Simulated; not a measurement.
# Bridging oxygens in 35SiO₂–35B₂O₃–15MgO–15K₂O (mol %) glass

A 35SiO₂–35B₂O₃–15MgO–15K₂O (mol %) glass at 2.41 g/cm³. 92 atoms were held at 3000 K as a melt, then quenched to 300 K at 20 K/ps, with Guillot and Sator's pair potential (2007) with the boron terms of Wang and co-workers (2018), and the energy was minimised.

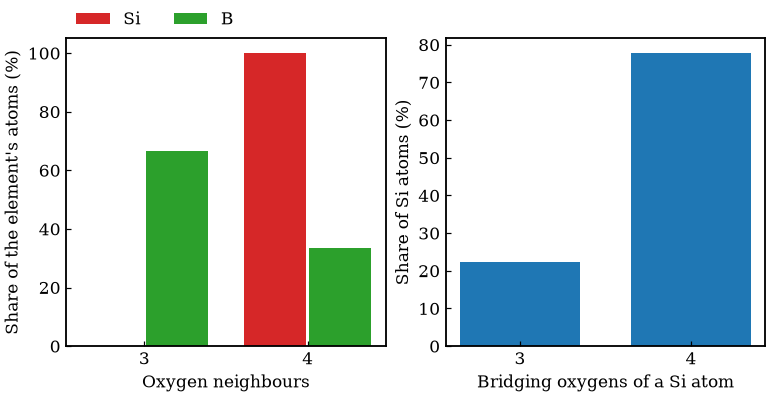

All 9 Si atoms have four oxygen neighbours. Of the 18 B atoms 12 have three oxygen neighbours and 6 have four. Bonds to Mg and K aren't counted here. An oxygen bridges where it is bound to two or more Si or B atoms: 43 of the 53 oxygens do, 10 hang on one such atom. On average a Si atom has 3.78 bridging oxygens. Neighbouring units (each a Si or B atom with its oxygens) share one corner each, never an edge.

Values given without a source come from calculations.

Cost of the run (SCF, PBE, K8Mg4Si9B18O53, 92 atoms, k-mesh 1×1×1, cutoff 420 eV): 9.3 s of wall time on 4 threads of Arm Neoverse V2, shared host.
